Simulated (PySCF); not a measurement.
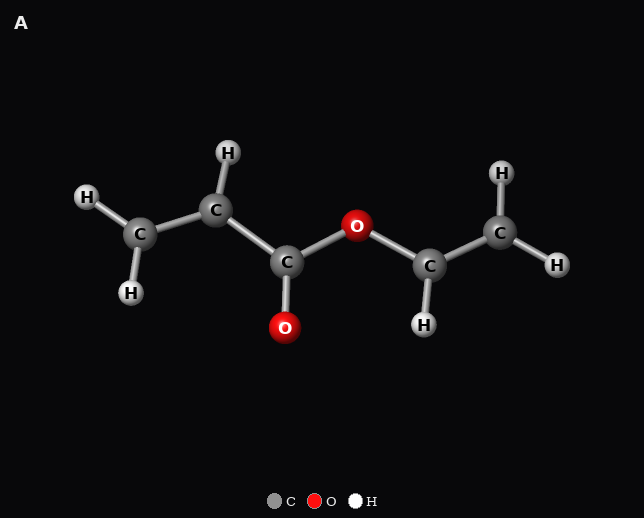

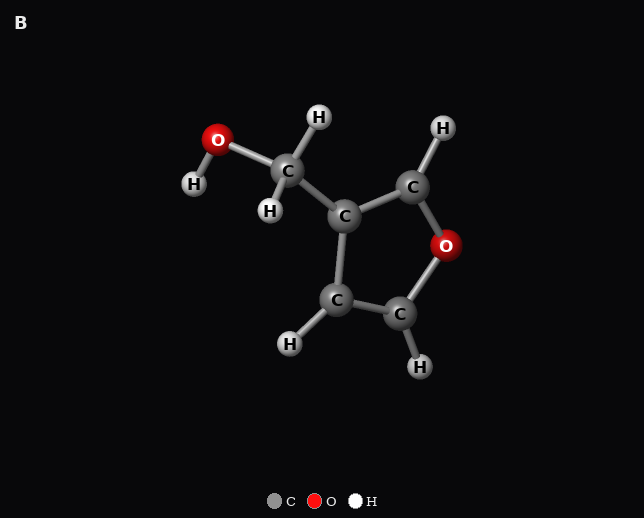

2 stationary structures of one formula. Geometries: PBE0-D3(BJ)/def2-SVP. Electronic energies: PBE0-D3(BJ)/def2-SVP (PySCF 2.14.0), without zero-point energy. No frequency run is at hand to confirm each as a minimum. Each is one conformer, not always the lowest.

Which structure is the most stable?

Answer. B is lowest; A lies 19.1 kJ/mol above it. A is `C=COC(=O)C=C`, B is `OCc1ccoc1`.

Cost: of two timed runs behind this (PBE0-D3(BJ)/def2-SVP geometry optimisation; inputs of 13 atoms), the shorter needed 27 s of wall time and the longer 37 s, on one thread (processor not recorded).
